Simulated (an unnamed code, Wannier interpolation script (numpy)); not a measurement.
# 1T ReFI monolayer: anomalous Hall and Nernst conductivities from Wannier functions, part 2 of 2

Aim: the intrinsic anomalous Hall and Nernst conductivities of 1T ReFI monolayer, and how far they are converged.

unnamed code; PBE, plane waves, spinors with spin–orbit coupling; Wannier interpolation.

So far. Step 5 (Topological invariants): A finite Chern number means a quantised Hall conductance where the Fermi energy lies in the gap. But these bands overlap the next ones in energy by 0.42 eV, so the system conducts: the index belongs to the lowest 29 bands, and no quantised response follows. Step 6 (Overlaps and projections): The run wrote the overlaps, projections and energies for the next step.

## (7) Sums over the zone

Level of this step: Wannier interpolation of PBE plane-wave DFT on spinors with spin-orbit coupling, norm-conserving fully relativistic potentials; rigid bands, intrinsic parts; majority spin along the axis (Wannier interpolation script (numpy)).

Now the model is summed over the zone. Several meshes show the convergence; the finer ones use the symmetry of the state to skip equivalent points.

A script picks the subspace from the projections, lowers the spread by a short descent, and takes spin and orbital operators from the orthonormalised projections. Pairs of states closer than 0.02 eV are damped in the spin and orbital sums (the key broadening serves the optics alone). Meshes are rounded to multiples of the Wannier mesh, and the results are averaged over the point group, which imposes its zeros and equalities. The tops of the windows are set anew from the energies on the Wannier mesh. The cell holds 15.9 Å along the normal, vacuum included. Logs give S/cm of that cell; tables and results give the sheet's conductance, and components with a current or field along the normal have no meaning. The axis is that of the majority spin, which the programs print as a positive magnetization.

The input, berry.in:

```
seed = w
model = projections
fermi_energy = 0.65447
temperature = 300
threads = 4
electrons = 21
moments = -0.000 0.000 0.592  0.000 -0.000 0.049  0.000 0.000 0.011
meshes = 52 52 1  108 108 1  164 164 1
reduce_mesh = true
outer_window = -23.16 10.27
frozen_window = -23.16 2.90
subspace_iterations = 15
spread_steps = 150
start = atomic
broadening = 0.1
plane = -0.5 -0.5 -0.0  1 0 0  0 1 0
plane_points = 61
node_window = 0.2
node_mesh = 14
tight_binding_limit = true
bands_file = bands.tsv
path = 0 0 0  0.5 0 0  0.33333333 0.33333333 0  0 0 0
check_window = 1.5
```

Command:

```sh
> python berry.py berry.in
```

Output:

```text
Wannier interpolation of Berry-phase quantities

 bands 56, functions 28, k-points 16 (4 4 1), neighbours 8
 states in the outer window: 44 to 47; frozen: 26 to 26
 subspace: Omega_I = 32.1532 A^2 after 15 iterations; least singular value of the projections 4.73e-01; spread descent 150 steps; share on the trial orbitals 0.9786
 total spread 38.1498 A^2
   n      centre (A)                     spread (A^2)
   1    0.0001    0.0017    8.7365     2.6215
   2    0.0001   -0.0004    8.7164     2.7720
   3    0.0006   -0.0465    7.9405     1.6155
   4    0.0006   -0.0532    7.9145     1.7253
   5   -0.0009    0.0487    8.0096     1.5457
   6   -0.0006    0.0523    8.0000     1.6028
[...]
sums are averaged over 6 operations of the point group (3 with time reversal)
 Fermi level of the model for 21 electrons at 300 K: 0.6564 eV (+2 meV from the typed one)

 bands on the path within 1.5 eV of the Fermi level: miss against the run's own, r.m.s. 17.0 meV, largest 89 meV (670 levels)
 model ready after 3 s

 anomalous Hall conductivity at the Fermi level (S/cm)
   mesh            T = 0: yz          zx          xy    |  T: yz          zx          xy       seconds   points summed
   52   52    1          0.0         0.0      -244.8  |         0.0         0.0      -234.8       1.0      2704
  108  108    1          0.0         0.0      -237.6  |         0.0         0.0      -230.2       0.9      2176
  164  164    1          0.0         0.0      -239.9  |         0.0         0.0      -232.6       1.8      4816
 mesh 52 52 1: spin Hall z:xy x:yz y:zx    -130.2      -9.8     -15.3; orbital    -137.8     -73.4      37.6; Nernst   0.000   0.000  -0.754
 mesh 108 108 1: spin Hall z:xy x:yz y:zx    -127.3      -9.8     -15.5; orbital    -149.1     -73.3      35.5; Nernst   0.000   0.000  -0.717
 mesh 164 164 1: spin Hall z:xy x:yz y:zx    -127.4      -9.8     -15.5; orbital    -149.5     -73.3      35.6; Nernst   0.000   0.000  -0.764
 without the off-diagonal position elements, mesh 108 108 1, at T:         0.0         0.0      -225.3
 largest part removed by the averaging on the shifted mesh 52 52 1 (noise of model and mesh): ahc 0, shc 14, ohc 24

 at the Fermi level, T = 300 K: states below 21.000, density of states 2.628 /eV a cell
 anomalous Nernst conductivity yz zx xy (A/(m K)):     0.000     0.000    -0.764
 plasma energies xx yy zz (eV):    1.270    1.270    0.000
 spin moment of the model (muB):    0.000    0.000    0.840
 orbital moment about the atoms (muB):   0.0000   0.0000   0.2194
 spin Hall conductivity ((hbar/e) S/cm); rows current, columns field
   x       -11.2        0.0        0.0
             0.0       11.2       -9.8
             0.0       15.5        0.0
   y         0.0       11.2        9.8
            11.2        0.0        0.0
           -15.5        0.0        0.0
   z         0.0     -127.4        0.0
           127.4        0.0        0.0
             0.0        0.0        0.0
 orbital (atom-centred) Hall conductivity ((hbar/e) S/cm); rows current, columns field
   x        46.3        0.0        0.0
             0.0      -46.3      -73.3
             0.0      -35.6        0.0
   y         0.0      -46.3       73.3
           -46.3        0.0        0.0
            35.6        0.0        0.0
   z         0.0     -149.5        0.0
           149.5        0.0        0.0
             0.0        0.0        0.0
 Berry curvature dipole D_ab:   0.0000  -0.0026   0.0000   0.0026   0.0000   0.0000   0.0000   0.0000   0.0000

[...]
curvature map on 61 x 61 points: largest |Omega| x y z (A^2)        1.5        1.6       63.7

 touching points of neighbouring bands within 0.2 eV: 0 found (0 s; the search isn't exhaustive)
    k (fractional)              lower band  E-EF (eV)  Chern number

 done after 9 s
```

Elapsed: 9.2 s, on 4 threads of Arm Neoverse V2, shared host; peak memory 0.12 GiB.

The model follows the run's bands within 1.5 eV of the Fermi energy to 17 meV r.m.s. and 89 meV at worst, inside the 50 and 400 meV that were set as limits.

Wannier model against the run's bands. Electronic bands along the path, in eV, zero at the Fermi level of the self-consistent run; # counts the bands kept:

| point | #10 | #11 | #12 | #13 | #14 | #15 | #16 | #17 |
| --- | --- | --- | --- | --- | --- | --- | --- | --- |
| Γ | -1.36 | -1.16 | -0.90 | -0.61 | -0.30 | 1.46 | 1.59 | 1.97 |
| M | -1.36 | -0.56 | -0.29 | 0.16 | 0.43 | 1.39 | 1.67 | 1.93 |
| K | -0.93 | -0.91 | -0.32 | -0.06 | 0.29 | 0.95 | 1.09 | 2.28 |
| Γ | -1.36 | -1.16 | -0.90 | -0.61 | -0.30 | 1.46 | 1.59 | 1.97 |

The same for DFT:

| point | #10 | #11 | #12 | #13 | #14 | #15 | #16 | #17 |
| --- | --- | --- | --- | --- | --- | --- | --- | --- |
| Γ | -1.36 | -1.16 | -0.90 | -0.61 | -0.30 | 1.46 | 1.59 | 1.97 |
| M | -1.36 | -0.56 | -0.29 | 0.16 | 0.43 | 1.39 | 1.67 | 1.93 |
| K | -0.94 | -0.93 | -0.32 | -0.10 | 0.26 | 0.97 | 1.09 | 2.45 |
| Γ | -1.36 | -1.16 | -0.90 | -0.61 | -0.30 | 1.46 | 1.59 | 1.97 |

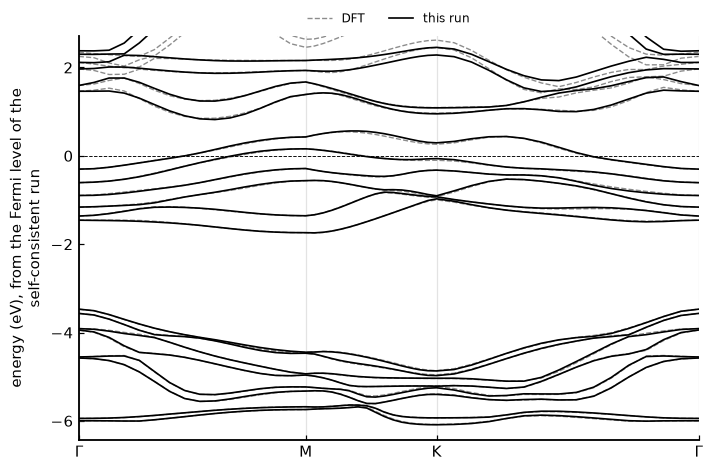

Electronic bands along the path; dashed: DFT.

On the meshes from coarse to fine the Hall conductance at 300 K reads -0.966, -0.947 and -0.957 e²/h. The last step changes it by about 1 %, so at the Fermi energy the sum has settled for this model.

On the meshes from coarse to fine the spin Hall component z:xy at 300 K reads -0.536, -0.524 and -0.524 (hbar/e) e²/h. The last step changes it by under 1 %, so at the Fermi energy the sum has settled for this model.

T = 300 K, mesh [164, 164, 1]. The anomalous Hall conductivity, xy by shift of the Fermi energy, zero at the neutral filling:

| shift of the Fermi energy (eV) | anomalous Hall conductivity, xy (e²/h) |
| --- | --- |
| -1.50 | 0.115 |
| -1.25 | -0.554 |
| -1.00 | -0.21 |
| -0.75 | -0.927 |
| -0.50 | -1.44 |
| -0.25 | -0.384 |
| 0.00 | -0.957 |
| 0.25 | 0.037 |
| 0.50 | 0.065 |
| 0.75 | -0.004 |
| 1.00 | 0.092 |
| 1.25 | -0.038 |
| 1.50 | 0.444 |

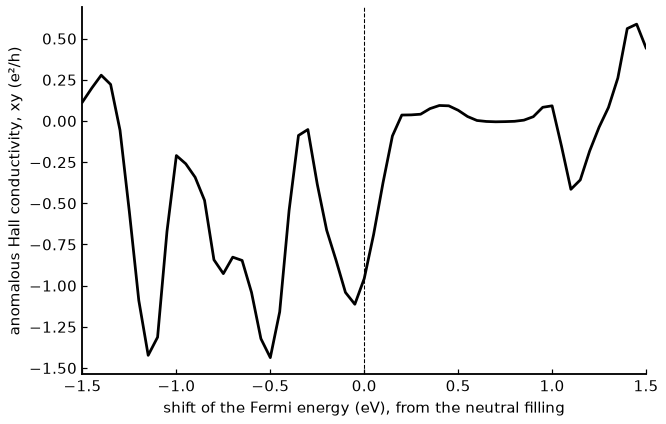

Anomalous Hall conductivity, xy, plotted against shift of the Fermi energy.

T = 300 K, mesh [164, 164, 1]. Table of anomalous Nernst conductivity, xy by shift of the Fermi energy, zero at the neutral filling:

| shift of the Fermi energy (eV) | anomalous Nernst conductivity, xy (nA/K) |
| --- | --- |
| -1.4 | -0.0640 |
| -1.2 | 2.46 |
| -1.0 | -1.04 |
| -0.8 | 1.34 |
| -0.6 | 1.34 |
| -0.4 | -3.10 |
| -0.2 | 1.20 |
| 0.0 | -1.22 |
| 0.2 | -0.333 |
| 0.4 | -0.045 |
| 0.6 | 0.0810 |
| 0.8 | -0.027 |
| 1.0 | 0.618 |
| 1.2 | -0.893 |
| 1.4 | -1.08 |

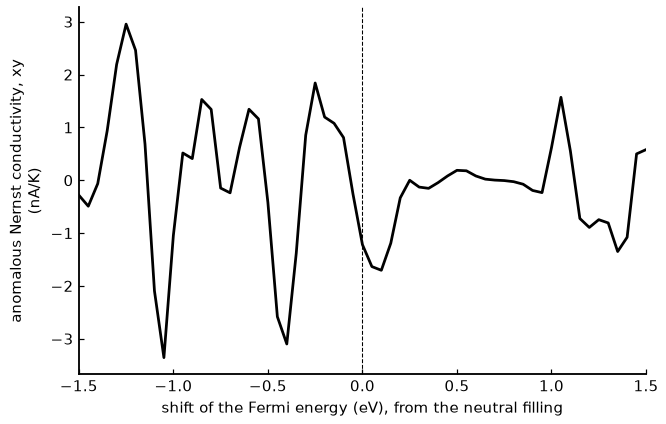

Anomalous Nernst conductivity, xy, plotted against shift of the Fermi energy.

Bands and moments of 0 K. Table of anomalous Nernst conductivity, xy by T:

| T (K) | anomalous Nernst conductivity, xy (nA/K) |
| --- | --- |
| 50 | -0.231 |
| 100 | -0.472 |
| 150 | -0.722 |
| 200 | -0.932 |
| 300 | -1.22 |
| 400 | -1.38 |
| 500 | -1.46 |

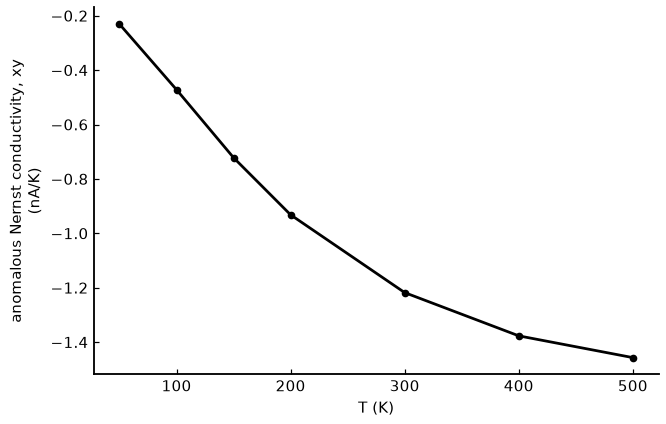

Anomalous Nernst conductivity, xy, plotted against T.

T = 300 K, mesh [164, 164, 1]. The spin Hall conductivity, z:xy by shift of the Fermi energy, zero at the neutral filling:

| shift of the Fermi energy (eV) | spin Hall conductivity, z:xy ((hbar/e) e²/h) |
| --- | --- |
| -1.4 | -0.0940 |
| -1.2 | 0.476 |
| -1.0 | -0.125 |
| -0.8 | -0.83 |
| -0.6 | -0.205 |
| -0.4 | -0.209 |
| -0.2 | -0.577 |
| 0.0 | -0.524 |
| 0.2 | 0.072 |
| 0.4 | -0.006 |
| 0.6 | -0.0490 |
| 0.8 | -0.051 |
| 1.0 | -0.08 |
| 1.2 | 0.324 |
| 1.4 | 0.600 |

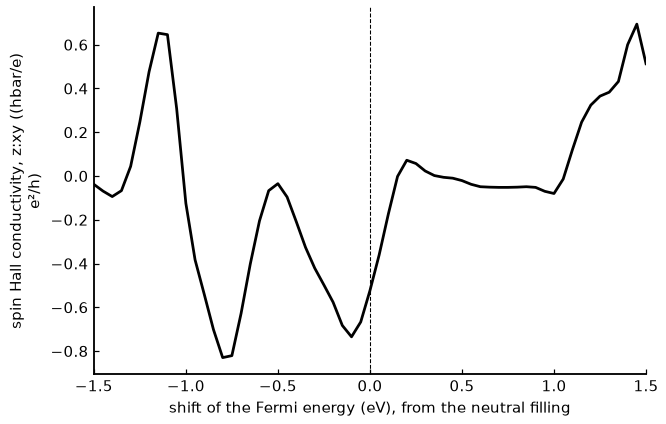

Spin Hall conductivity, z:xy against shift of the Fermi energy.

The orbital current is built from atom-centred L of all projected shells; its size, and at times its sign, hang on that choice and on the model.

T = 300 K, mesh [164, 164, 1]. Table of orbital Hall conductivity, z:xy by shift of the Fermi energy, zero at the neutral filling:

| shift of the Fermi energy (eV) | orbital Hall conductivity, z:xy ((hbar/e) e²/h) |
| --- | --- |
| -1.4 | -0.418 |
| -1.2 | -1.44 |
| -1.0 | -0.039 |
| -0.8 | -0.193 |
| -0.6 | -0.413 |
| -0.4 | -1.36 |
| -0.2 | -0.993 |
| 0.0 | -0.615 |
| 0.2 | -0.542 |
| 0.4 | 0.046 |
| 0.6 | 0.178 |
| 0.8 | 0.181 |
| 1.0 | 0.56 |
| 1.2 | 1.18 |
| 1.4 | 2.23 |

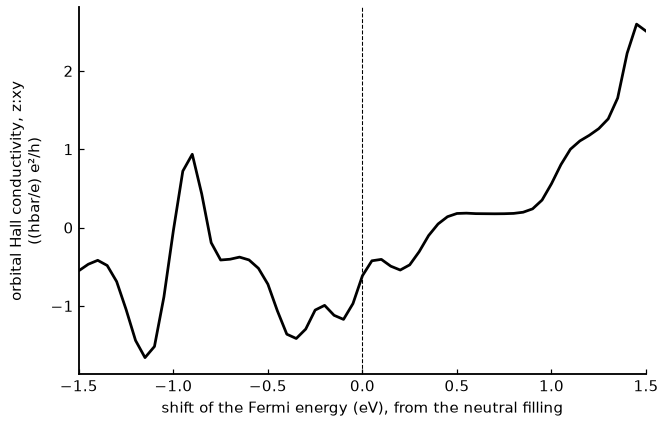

Orbital Hall conductivity, z:xy, plotted against shift of the Fermi energy.

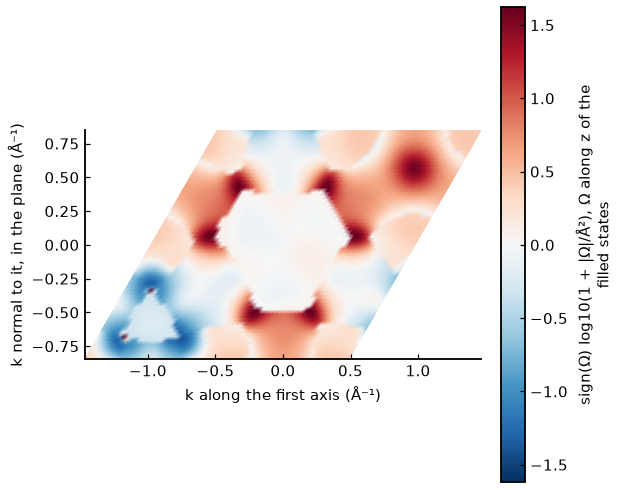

Sign(Ω) log10(1 + |Ω|/Å²), Ω along z of the filled states over k along [1.0, 0.0, 0.0] and k along [0.0, 1.0, 0.0].

## (8) A changed input

One choice of the model is changed to see whether the results hang on it: another start of the spread descent.

The input, berry.in:

```
seed = w
model = projections
fermi_energy = 0.65447
temperature = 300
threads = 4
electrons = 21
moments = -0.000 0.000 0.592  0.000 -0.000 0.049  0.000 0.000 0.011
meshes = 52 52 1  108 108 1
reduce_mesh = true
outer_window = -23.16 10.27
frozen_window = -23.16 2.90
subspace_iterations = 15
spread_steps = 150
broadening = 0.1
start = sp3
bands_file = bands.tsv
path = 0 0 0  0.5 0 0  0.33333333 0.33333333 0  0 0 0
check_window = 1.5
```

Command:

```sh
> python berry.py berry.in
```

Output:

```text
Wannier interpolation of Berry-phase quantities

 bands 56, functions 28, k-points 16 (4 4 1), neighbours 8
 states in the outer window: 44 to 47; frozen: 26 to 26
 subspace: Omega_I = 32.1532 A^2 after 15 iterations; least singular value of the projections 4.73e-01; spread descent 150 steps; share on the trial orbitals 0.9786
 total spread 38.0560 A^2
   n      centre (A)                     spread (A^2)
   1   -0.0001    0.0006    8.7367     2.6028
   2    0.0002    0.0002    8.7164     2.7543
   3   -0.0632   -0.0363    7.9511     1.5771
   4   -0.0762   -0.0425    7.9336     1.6704
   5    0.0159    0.0512    8.0027     1.5622
   6    0.0112    0.0550    7.9916     1.6218
[...]
sums are averaged over 6 operations of the point group (3 with time reversal)
 Fermi level of the model for 21 electrons at 300 K: 0.6602 eV (+6 meV from the typed one)

 bands on the path within 1.5 eV of the Fermi level: miss against the run's own, r.m.s. 17.5 meV, largest 91 meV (671 levels)
 model ready after 2 s

 anomalous Hall conductivity at the Fermi level (S/cm)
   mesh            T = 0: yz          zx          xy    |  T: yz          zx          xy       seconds   points summed
   52   52    1          0.0         0.0      -213.3  |         0.0         0.0      -188.8       1.0      2704
  108  108    1          0.0         0.0      -251.5  |         0.0         0.0      -238.8       0.8      2176
 mesh 52 52 1: spin Hall z:xy x:yz y:zx    -127.9      -9.8     -15.5; orbital    -187.1     -74.7      37.6; Nernst   0.000   0.000  -0.413
 mesh 108 108 1: spin Hall z:xy x:yz y:zx    -126.5      -9.8     -15.5; orbital    -124.9     -74.6      38.3; Nernst   0.000   0.000  -0.786
 largest part removed by the averaging on the shifted mesh 52 52 1 (noise of model and mesh): ahc 0, shc 18, ohc 19

 at the Fermi level, T = 300 K: states below 20.999, density of states 2.610 /eV a cell
 anomalous Nernst conductivity yz zx xy (A/(m K)):     0.000     0.000    -0.786
 plasma energies xx yy zz (eV):    1.285    1.285    0.000
 spin moment of the model (muB):    0.000    0.000    0.840
 orbital moment about the atoms (muB):   0.0000   0.0000   0.2173
 spin Hall conductivity ((hbar/e) S/cm); rows current, columns field
   x       -13.0        0.0        0.0
             0.0       13.0       -9.8
             0.0       15.5        0.0
   y         0.0       13.0        9.8
            13.0        0.0        0.0
           -15.5        0.0        0.0
   z         0.0     -126.5        0.0
           126.5        0.0        0.0
             0.0        0.0        0.0
 orbital (atom-centred) Hall conductivity ((hbar/e) S/cm); rows current, columns field
   x        44.4        0.0        0.0
             0.0      -44.4      -74.6
             0.0      -38.3        0.0
   y         0.0      -44.4       74.6
           -44.4        0.0        0.0
            38.3        0.0        0.0
   z         0.0     -124.9        0.0
           124.9        0.0        0.0
             0.0        0.0        0.0
 Berry curvature dipole D_ab:   0.0000  -0.0027   0.0000   0.0027   0.0000   0.0000   0.0000   0.0000   0.0000

[...]
done after 4 s
```

Wall time 4.4 s (4 threads); peak memory 0.1 GiB; 9.8 s of CPU time.

Numbers from this step:

| Quantity | Value |
| --- | --- |
| gauge-invariant spread | 32.15 Å² |
| miss along the path near the Fermi energy, r.m.s. | 0.01747 eV |
| miss along the path near the Fermi energy, largest | 0.09106 eV |
| total spread | 38.06 Å² |

On the same mesh the Hall value goes from -0.947 to -0.983 e²/h, a change of 3.8 %, so on this mesh it hardly hangs on this choice. The Nernst value goes from -1.1 to -1.3 nA/K.

## (9) A changed input

One choice of the model is changed to see whether the results hang on it: a narrow outer window.

berry.in: that of step 8 with these lines changed.

```diff
@@ -9,3 +9,2 @@
 reduce_mesh = true
-outer_window = -23.16 10.27
 frozen_window = -23.16 2.90
@@ -13,4 +12,5 @@
 spread_steps = 150
+start = atomic
 broadening = 0.1
-start = sp3
+outer_window = -23.16 4.93
 bands_file = bands.tsv
```

Command:

```sh
> python berry.py berry.in
```

Output:

```text
Wannier interpolation of Berry-phase quantities

 bands 56, functions 28, k-points 16 (4 4 1), neighbours 8
 states in the outer window: 28 to 32; frozen: 26 to 26
 subspace: Omega_I = 35.8116 A^2 after 7 iterations; least singular value of the projections 3.82e-01; spread descent 150 steps; share on the trial orbitals 0.9986
 total spread 45.2767 A^2
   n      centre (A)                     spread (A^2)
   1    0.0006   -0.0163    8.2501     4.9549
   2    0.0116   -0.0011    7.5713     6.9628
   3    0.0001   -0.0089    7.9865     1.4560
   4    0.0003    0.0020    8.0313     1.5934
   5    0.0001    0.0532    7.9983     1.5561
   6    0.0009    0.0580    7.9811     1.7217
[...]
sums are averaged over 6 operations of the point group (3 with time reversal)
 Fermi level of the model for 21 electrons at 300 K: 0.6487 eV (-6 meV from the typed one)

 bands on the path within 1.5 eV of the Fermi level: miss against the run's own, r.m.s. 28.7 meV, largest 111 meV (665 levels)
 model ready after 2 s

 anomalous Hall conductivity at the Fermi level (S/cm)
   mesh            T = 0: yz          zx          xy    |  T: yz          zx          xy       seconds   points summed
   52   52    1          0.0         0.0      -183.7  |         0.0         0.0      -176.3       1.0      2704
  108  108    1          0.0         0.0      -159.0  |         0.0         0.0      -168.6       0.8      2176
 mesh 52 52 1: spin Hall z:xy x:yz y:zx    -107.7      -9.9     -13.1; orbital    -197.5     -63.3      48.7; Nernst   0.000   0.000  -0.545
 mesh 108 108 1: spin Hall z:xy x:yz y:zx    -107.8      -9.9     -12.8; orbital    -192.3     -63.5      54.1; Nernst   0.000   0.000  -0.735
 largest part removed by the averaging on the shifted mesh 52 52 1 (noise of model and mesh): ahc 0, shc 26, ohc 57

 at the Fermi level, T = 300 K: states below 21.001, density of states 2.609 /eV a cell
 anomalous Nernst conductivity yz zx xy (A/(m K)):     0.000     0.000    -0.735
 plasma energies xx yy zz (eV):    1.252    1.252    0.000
 spin moment of the model (muB):    0.000    0.000    0.821
 orbital moment about the atoms (muB):   0.0000   0.0000   0.2183
 spin Hall conductivity ((hbar/e) S/cm); rows current, columns field
   x        -6.0        0.0        0.0
             0.0        6.0       -9.9
             0.0       12.8        0.0
   y         0.0        6.0        9.9
             6.0        0.0        0.0
           -12.8        0.0        0.0
   z         0.0     -107.8        0.0
           107.8        0.0        0.0
             0.0        0.0        0.0
 orbital (atom-centred) Hall conductivity ((hbar/e) S/cm); rows current, columns field
   x        58.8        0.0        0.0
             0.0      -58.8      -63.5
             0.0      -54.1        0.0
   y         0.0      -58.8       63.5
           -58.8        0.0        0.0
            54.1        0.0        0.0
   z         0.0     -192.3        0.0
           192.3        0.0        0.0
             0.0        0.0        0.0
 Berry curvature dipole D_ab:   0.0000  -0.0018   0.0000   0.0018   0.0000   0.0000   0.0000   0.0000   0.0000

[...]
done after 4 s
```

Elapsed: 4.6 s, on 4 threads; peak memory 0.1 GiB; 10 s of CPU time.

Numbers from this step:

```yaml
gauge_invariant_spread: 35.81 Å²
miss_along_the_path_near_the_fermi_energy_r_m_s: 0.02866 eV
miss_along_the_path_near_the_fermi_energy_largest: 0.1112 eV
total_spread: 45.28 Å²
```

On the same mesh the Hall value goes from -0.947 to -0.694 e²/h, a change of 27 %, so this choice matters. The Nernst value goes from -1.1 to -1.2 nA/K.

## (10) What came out

```json
{
  "state": "ferromagnetic",
  "anomalous Hall conductivity at 300 K, σ_xy": "-0.957 e²/h",
  "anomalous Nernst conductivity at 300 K, α_xy": "-1.22 nA/K",
  "spin Hall conductivity z:xy (spin:current,field) at 300 K": "-0.524 (hbar/e) e²/h",
  "Wannier functions": "28, miss along the path 17 meV r.m.s. near the Fermi energy",
  "direct gap above the lowest 29 bands": "open",
  "Chern numbers of the planes": "2"
}
```

In words: At 300 K the intrinsic Hall conductivity of the sheet is -0.957 e²/h (in doubt, see below). The spin Hall conductivity z:xy is -0.524 (hbar/e) e²/h. Within ±1.0 eV this spin Hall component is largest in size, about -0.83, with the Fermi energy shifted by -0.80 eV; away from zero shift the mesh wasn't checked. A finite Chern number means a quantised Hall conductance where the Fermi energy lies in the gap. But these bands overlap the next ones in energy by 0.42 eV, so the system conducts: the index belongs to the lowest 29 bands, and no quantised response follows. A mesh can miss a narrow touching and give a false number, so a finite value wants a check on a finer mesh. Semilocal functionals can invert narrow gaps falsely. In doubt: the Hall value (on a common mesh another Wannier model of this state gives -0.694 against -0.947 for one component). A shift of the Fermi energy by ±0.1 eV moves the largest component between -1.11 and -0.375 e²/h, so doping, disorder or another functional can change it much. The curvature on the map reaches about 64 Å². In the results only the spin Hall component with the spin along the moments is given; where spin–orbit splittings are small, it also hangs on the damping of close pairs (0.02 eV here). Only the intrinsic part is computed; wherever there are carriers, scattering adds side-jump and skew parts of either sign. The typed magnetic state was kept; it was not shown to be the lowest, and a real sample may order otherwise. Without a Hubbard U, semilocal functionals describe the d shells of such compounds poorly.

[Logs and program files are shortened in this print: banners, set-up blocks, solver, clock and traceback lines can be left out without a mark of their own.]

[Logs are printed without paths, hosts, clocks, repeated set-up lines and the standing remarks that a program may print on its own settings, such as how far it seeks lower states.]

[Hosts, paths, dates, database ids (printed as entryN), source tags and the programs' standing remarks are cut or masked in the printed files.]

[Where a cell is said to come from a database of computed structures, the database is the Materials Project.]

[Lattice constants of own cells that a recipe calls measured were typed without a cited source.]
